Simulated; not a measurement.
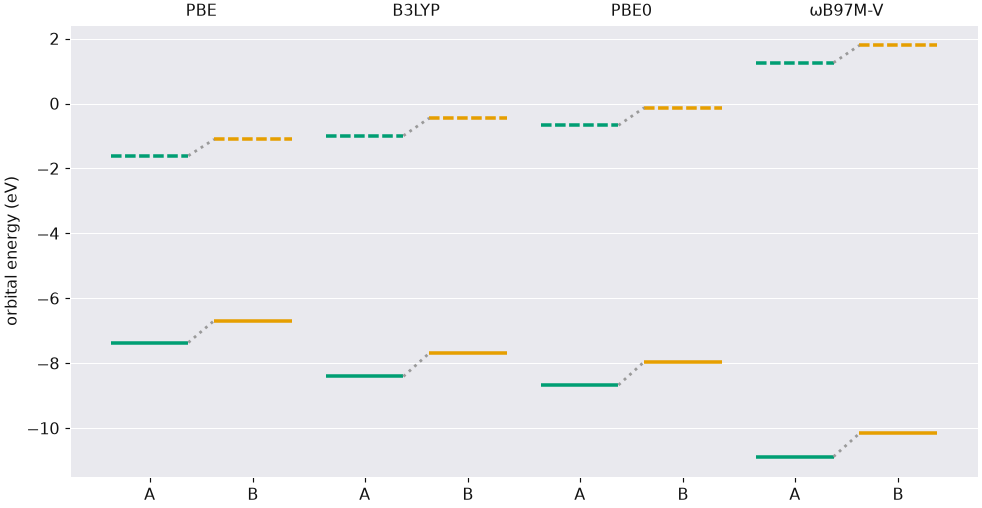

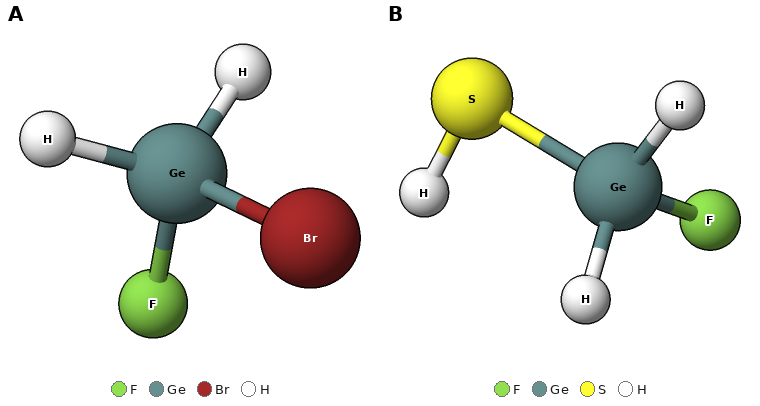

One change: A, GeH₂BrF (SMILES [F][GeH2][Br]), becomes B, GeH₃SF (SMILES [F][GeH2][SH]). Br on Ge is replaced by SH. HOMO (solid) and LUMO (dashed) computed in def2-TZVPP at PBE0-D4/def2-TZVP geometries, both minima by their frequencies, gas phase. Empty levels above zero depend strongly on the basis.

**What does the change do to HOMO and LUMO?**

PBE: the HOMO rises by 0.68 eV, the LUMO rises by 0.51 eV, and the separation goes from 5.75 to 5.58 eV. B3LYP: the HOMO rises by 0.72 eV, the LUMO rises by 0.54 eV, and the separation goes from 7.42 to 7.24 eV. PBE0: the HOMO rises by 0.72 eV, the LUMO rises by 0.55 eV, and the separation goes from 8.00 to 7.83 eV. ωB97M-V: the HOMO rises by 0.71 eV, the LUMO rises by 0.53 eV, and the separation goes from 12.14 to 11.96 eV.

**Do the functionals agree on the effect?**

They agree on the direction for both levels; the HOMO shift lies between 0.68 and 0.72 eV and the LUMO shift between 0.51 and 0.55 eV, while the separations themselves differ by up to 6.4 eV between functionals.
